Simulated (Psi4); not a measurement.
## Single-point calculation, with input and output: CH2FNOSn (part 1 of 2)

The run: single-point calculation of CH2FNOSn. Method and program: CAM-B3LYP/def2-SVP, UKS, core potentials def2 (Psi4 1.11).

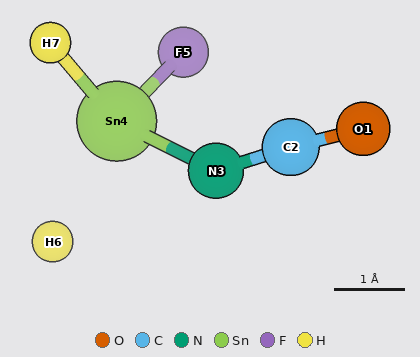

**Figure 1.** The structure as given in the input (ball-and-stick view, seen at a tilt; atoms are numbered from 1 in the order of the input). Sticks mark near contacts.

The input (job.py):
```python
import psi4

psi4.set_memory('1600 MB')
psi4.set_num_threads(1)
psi4.set_output_file('ch2fnosn.out', False)

with open('ch2fnosn.xyz') as f:
    atoms = ''.join(f.readlines()[2:])
m = psi4.geometry('0 1\n' + atoms + 'symmetry c1')

psi4.set_options(dict(basis='def2-SVP', reference='uks', guess_mix=True))

psi4.set_options({'reference': 'uhf', 'stability_analysis': 'follow', 'max_attempts': 5})
psi4.energy("scf")
psi4.set_options({'reference': 'uks', 'stability_analysis': 'none', 'guess': 'read', 'guess_mix': False})

result = psi4.energy("cam-b3lyp")
print('E =', round(result, 9))
```

File ch2fnosn.xyz:
```
7
CH2FNOSn
O      0.011111    -3.068660    -1.335629
C      0.111311    -2.106160    -0.687829
N      0.211911    -1.157560     0.045371
Sn     0.390211     0.832240    -0.085529
F     -0.644289     1.310640    -1.624129
H     -0.618600     1.696100     1.665200
H      1.996611     1.229140    -0.447229
```

Hardware: 1 thread of AMD EPYC 7571, 32 GiB of memory available, shared host.

Run as:
```bash
python job.py
```

Output:
```
Psi4 1.11 release

   => Loading Basis Set <=

    Name: DEF2-SVP
    Role: ORBITAL
    Keyword: BASIS

    !!!  WARNING: ECP capability is in beta. Please check occupations closely.  !!!

         ---------------------------------------------------------
                                   SCF
                              UHF Reference
                        1 Threads,   1525 MiB Core
         ---------------------------------------------------------

  ==> Geometry <==

    Molecular point group: c1
    Full point group: C1

    Geometry (in Angstrom), charge = 0, multiplicity = 1:

       Center              X                  Y                   Z               Mass
    ------------   -----------------  -----------------  -----------------  -----------------
         O           -0.209846897799    -3.271319627575    -0.959139141647    15.994914619570
         C           -0.109646897799    -2.308819627575    -0.311339141647    12.000000000000
         N           -0.009046897799    -1.360219627575     0.421860858353    14.003074004430
         SN           0.169253102201     0.629580372425     0.290960858353   119.902201630000
         F           -0.865246897799     1.107980372425    -1.247639141647    18.998403162730
         H           -0.839557897799     1.493440372425     2.041689858353     1.007825032230
         H            1.775653102201     1.026480372425    -0.070739141647     1.007825032230

  Running in c1 symmetry.

  Rotational constants: A =      0.22362  B =      0.04794  C =      0.04084 [cm^-1]
  Rotational constants: A =   6704.06343  B =   1437.10139  C =   1224.41757 [MHz]
  Nuclear repulsion =  242.174219608955269

  Charge       = 0
  Multiplicity = 1
  Electrons    = 54
  Nalpha       = 27
  Nbeta        = 27

  ==> Algorithm <==

  SCF Algorithm Type is DF.
  DIIS enabled.
  MOM disabled.
  Fractional occupation disabled.
  Guess Type is SAD.
  Energy threshold   = 1.00e-06
  Density threshold  = 1.00e-06
  Integral threshold = 1.00e-12

  ==> Primary Basis <==

  Basis Set: DEF2-SVP
    Blend: DEF2-SVP
    Number of shells: 40
    Number of basis functions: 92
    Number of Cartesian functions: 98
    Spherical Harmonics?: true
    Max angular momentum: 2

  Core potential: DEF2-SVP
    Number of shells: 4
    Number of ECP primitives: 18
    Number of ECP core electrons: 28
    Max angular momentum: 3

   => Loading Basis Set <=

    Name: (DEF2-SVP AUX)
    Role: JKFIT
    Keyword: DF_BASIS_SCF

  ==> Integral Setup <==

  DFHelper Memory: AOs need 0.038 GiB; user supplied 1.118 GiB.
  SCF_SUBTYPE=INCORE selected. In-core MEM_DF algorithm will be used.
  Using in-core AOs.

  ==> MemDFJK: Density-Fitted J/K Matrices <==

    J tasked:                   Yes
    K tasked:                   Yes
    wK tasked:                   No
    Memory [MiB]:              1144
    Algorithm:                 Core
    Schwarz Cutoff:           1E-12
    Mask sparsity (%):       6.2382
    Fitting Condition:        1E-10

   => Auxiliary Basis Set <=

  Basis Set: (DEF2-SVP AUX)
    Blend: DEF2-UNIVERSAL-JKFIT
    Number of shells: 158
    Number of basis functions: 560
    Number of Cartesian functions: 717
    Spherical Harmonics?: true
    Max angular momentum: 5

  Minimum eigenvalue in the overlap matrix is 3.0739285792E-03.
  Reciprocal condition number of the overlap matrix is 7.3786593362E-04.
    Using symmetric orthogonalization.

  ==> Pre-Iterations <==

  SCF Guess: Superposition of Atomic Densities via on-the-fly atomic UHF (no occupation information).

   -------------------------
    Irrep   Nso     Nmo
   -------------------------
     A         92      92
   -------------------------
    Total      92      92
   -------------------------

  ==> Iterations <==

                           Total Energy        Delta E     RMS |[F,P]|

   @DF-UHF iter SAD:  -478.24345784363226   -4.78243e+02   0.00000e+00
  Mixing beta HOMO/LUMO orbitals (27,28)
   @DF-UHF iter   1:  -480.77122773140906   -2.52777e+00   6.60767e-03 ADIIS/DIIS
   @DF-UHF iter   2:  -480.40630271522735    3.64925e-01   7.63543e-03 ADIIS/DIIS
   @DF-UHF iter   3:  -480.76188646048740   -3.55584e-01   6.00466e-03 ADIIS/DIIS
   @DF-UHF iter   4:  -480.89400643414922   -1.32120e-01   1.04857e-03 ADIIS/DIIS
   @DF-UHF iter   5:  -480.90705866875612   -1.30522e-02   4.58455e-04 ADIIS/DIIS
   @DF-UHF iter   6:  -480.90884247968961   -1.78381e-03   1.78126e-04 ADIIS/DIIS
   @DF-UHF iter   7:  -480.90936629471628   -5.23815e-04   1.05960e-04 ADIIS/DIIS
   @DF-UHF iter   8:  -480.90952858483126   -1.62290e-04   7.00932e-05 DIIS
   @DF-UHF iter   9:  -480.90965544729602   -1.26862e-04   4.58443e-05 DIIS
   @DF-UHF iter  10:  -480.90975677084162   -1.01324e-04   3.53378e-05 DIIS
   @DF-UHF iter  11:  -480.90982386133868   -6.70905e-05   3.08659e-05 DIIS
   @DF-UHF iter  12:  -480.90990312453710   -7.92632e-05   2.58653e-05 DIIS
   @DF-UHF iter  13:  -480.91000788716423   -1.04763e-04   1.96666e-05 DIIS
   @DF-UHF iter  14:  -480.91008973111542   -8.18440e-05   1.28037e-05 DIIS
   @DF-UHF iter  15:  -480.91013189775578   -4.21666e-05   5.69890e-06 DIIS
   @DF-UHF iter  16:  -480.91013697745825   -5.07970e-06   1.88731e-06 DIIS
   @DF-UHF iter  17:  -480.91013723799966   -2.60541e-07   7.12786e-07 DIIS
  Energy and wave function converged.

    Wavefunction stable under totally symmetric rotations.
    Lowest totally symmetric eigenvalue: 0.016537
    Lowest UHF->UHF stability eigenvalues:
       A 0.016537

    Stability analysis over.

  ==> Post-Iterations <==

   @Spin Contamination Metric:   3.847716812E-08
   @S^2 Expected:                0.000000000E+00
   @S^2 Observed:                3.847716812E-08
   @S   Expected:                0.000000000E+00
   @S   Observed:                0.000000000E+00

    Orbital Energies [Eh]
    ---------------------

    Alpha Occupied:

       1A    -26.248761     2A    -20.607600     3A    -15.589803
       4A    -11.415888     5A     -5.946403     6A     -4.138315
       7A     -4.136904     8A     -4.134537     9A     -1.522922
      10A     -1.453028    11A     -1.411724    12A     -1.401873
      13A     -1.400627    14A     -1.399620    15A     -1.384358
      16A     -1.233131    17A     -0.775516    18A     -0.722211
      19A     -0.654174    20A     -0.650320    21A     -0.649654
      22A     -0.620635    23A     -0.615924    24A     -0.552544
      25A     -0.465445    26A     -0.460110    27A     -0.428692

    Alpha Virtual:

      28A      0.045631    29A      0.088624    30A      0.106399
      31A      0.166484    32A      0.191324    33A      0.237317
      34A      0.275653    35A      0.310288    36A      0.327446
      37A      0.392191    38A      0.439110    39A      0.481337
      40A      0.504099    41A      0.548891    42A      0.582331
      43A      0.590582    44A      0.659630    45A      0.681611
      46A      0.754983    47A      0.810917    48A      0.823492
      49A      0.925009    50A      1.041424    51A      1.097209
      52A      1.122041    53A      1.223652    54A      1.262143
      55A      1.351873    56A      1.400982    57A      1.498778
      58A      1.531371    59A      1.567775    60A      1.592147
      61A      1.697241    62A      1.699453    63A      1.736006
      64A      1.781377    65A      1.811820    66A      1.814146
      67A      1.858339    68A      1.860534    69A      1.906141
      70A      1.966798    71A      2.030921    72A      2.103385
      73A      2.545433    74A      2.582282    75A      2.880590
      76A      2.908476    77A      3.010519    78A      3.011640
      79A      3.103508    80A      3.492905    81A      3.495584
      82A      3.509815    83A      3.521078    84A      3.611117
      85A      3.709944    86A      3.798928    87A      3.808905
      88A      4.220043    89A     15.176587    90A     15.535414
      91A     15.928953    92A     52.447912

    Beta Occupied:

       1A    -26.248759     2A    -20.607592     3A    -15.589811
       4A    -11.415886     5A     -5.946403     6A     -4.138315
       7A     -4.136904     8A     -4.134536     9A     -1.522919
      10A     -1.453017    11A     -1.411724    12A     -1.401873
      13A     -1.400627    14A     -1.399619    15A     -1.384357
      16A     -1.233138    17A     -0.775516    18A     -0.722204
      19A     -0.654162    20A     -0.650315    21A     -0.649650
      22A     -0.620631    23A     -0.615919    24A     -0.552547
      25A     -0.465455    26A     -0.460117    27A     -0.428704

    Beta Virtual:

      28A      0.045625    29A      0.088630    30A      0.106401
      31A      0.166486    32A      0.191328    33A      0.237319
      34A      0.275655    35A      0.310289    36A      0.327450
      37A      0.392194    38A      0.439109    39A      0.481339
      40A      0.504101    41A      0.548890    42A      0.582331
      43A      0.590581    44A      0.659633    45A      0.681613
      46A      0.754974    47A      0.810916    48A      0.823495
      49A      0.925005    50A      1.041425    51A      1.097202
      52A      1.122028    53A      1.223652    54A      1.262145
      55A      1.351881    56A      1.400983    57A      1.498778
      58A      1.531370    59A      1.567776    60A      1.592147
      61A      1.697234    62A      1.699446    63A      1.736000
      64A      1.781373    65A      1.811824    66A      1.814150
      67A      1.858341    68A      1.860534    69A      1.906138
      70A      1.966796    71A      2.030921    72A      2.103381
      73A      2.545417    74A      2.582265    75A      2.880586
      76A      2.908473    77A      3.010533    78A      3.011654
      79A      3.103505    80A      3.492906    81A      3.495585
      82A      3.509816    83A      3.521079    84A      3.611119
      85A      3.709944    86A      3.798932    87A      3.808909
      88A      4.220046    89A     15.176588    90A     15.535415
      91A     15.928953    92A     52.447913

    Final Occupation by Irrep:
              A
    DOCC [    27 ]
    SOCC [     0 ]
    NA   [    27 ]
    NB   [    27 ]

  @DF-UHF Final Energy:  -480.91013723799966

   => Energetics <=

    Nuclear Repulsion Energy =            242.1742196089552692
    One-Electron Energy =               -1226.1273204998208257
    Two-Electron Energy =                 503.0429636528659216
    Total Energy =                       -480.9101372379996633

  UHF NO Occupations:
  HONO-2 :   25  A 2.0000000
  HONO-1 :   26  A 2.0000000
  HONO-0 :   27  A 2.0000000
  LUNO+0 :   28  A 0.0000000
  LUNO+1 :   29  A 0.0000000
  LUNO+2 :   30  A 0.0000000
  LUNO+3 :   31  A 0.0000000

Computation Completed

Properties will be evaluated at   0.000000,   0.000000,   0.000000 [a0]

Properties computed using the SCF density matrix

 Multipole Moments:

 ------------------------------------------------------------------------------------
     Multipole            Electronic (a.u.)      Nuclear  (a.u.)        Total (a.u.)
 ------------------------------------------------------------------------------------

 L = 1.  Multiply by 2.5417464519 to convert [e a0] to [Debye]
 Dipole X            :         11.3740467          -10.4455433            0.9285033
 Dipole Y            :         44.7234628          -43.8463702            0.8770926
 Dipole Z            :         18.6465912          -17.8480563            0.7985349
 Magnitude           :                                                    1.5063425

 ------------------------------------------------------------------------------------

	total time  =         11 seconds =       0.18 minutes

   => Loading Basis Set <=

    Name: DEF2-SVP
    Role: ORBITAL
    Keyword: BASIS

    !!!  WARNING: ECP capability is in beta. Please check occupations closely.  !!!

         ---------------------------------------------------------
                                   SCF
                              UKS Reference
                        1 Threads,   1525 MiB Core
         ---------------------------------------------------------

  ==> Geometry <==
```

The Psi4 run behind this (7 atoms in its input) took 34 s of wall time on one thread of AMD EPYC 7571. The machine was shared with other jobs, which can slow a run.
